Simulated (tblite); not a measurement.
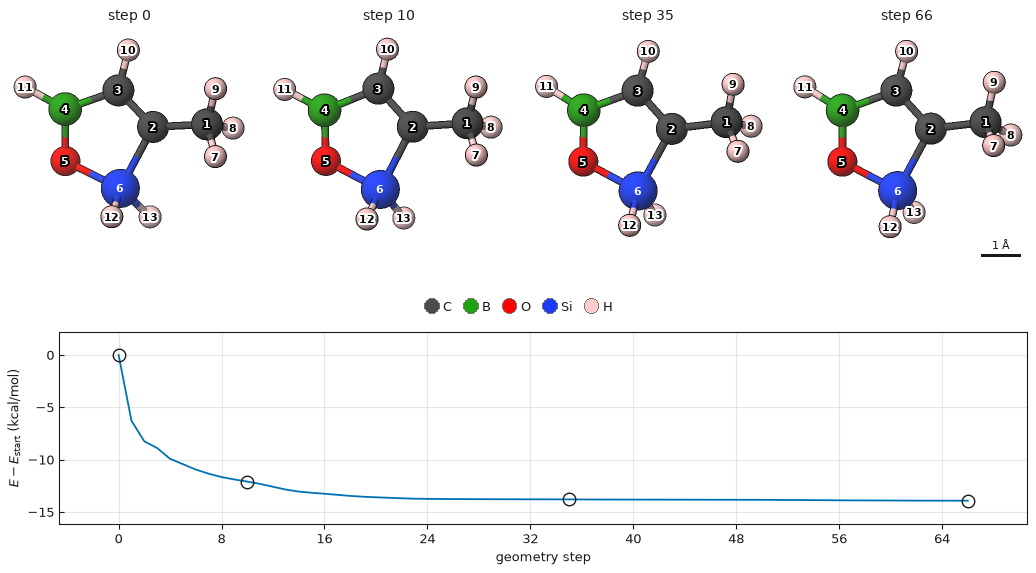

Frames of a relaxation of C3H7BOSi, marked on the history of the run. The picture is a ball-and-stick view, seen from a free direction.

All numbers below come from tblite, GFN2-xTB geometry optimisation, gas phase. 

> Describe the path.

The atom that moves furthest after the best rigid fit is H13 (0.46 Å). By element the largest moves are H 0.46 Å, O 0.37 Å, C 0.10 Å, Si 0.06 Å, B 0.04 Å. Among the contacts that change: B4–O5 1.477 → 1.356 Å, O5–Si6 1.729 → 1.650 Å, C1–C2 1.454 → 1.492 Å, C3–B4 1.525 → 1.562 Å. Bond angles that change, for instance: B4–O5–Si6 103.6° → 115.2°, C2–Si6–H12 107.9° → 115.0°, O5–Si6–H12 113.8° → 107.4°. Among other motions, torsion angles change about B4–O5 by about 25°, O5–Si6 by about 20°. After 66 geometry steps the energy has fallen by 13.9 kcal/mol. Cost: 0.33 s on 1 thread of Arm Neoverse V2, on a shared host. From step 0 to 10: O5 moves most (0.25 Å), energy −12.1 kcal/mol. From step 10 to 35: H13 moves most (0.24 Å), energy −1.70 kcal/mol. From step 35 to 66: H atoms move most (0.25 Å), energy −0.12 kcal/mol.
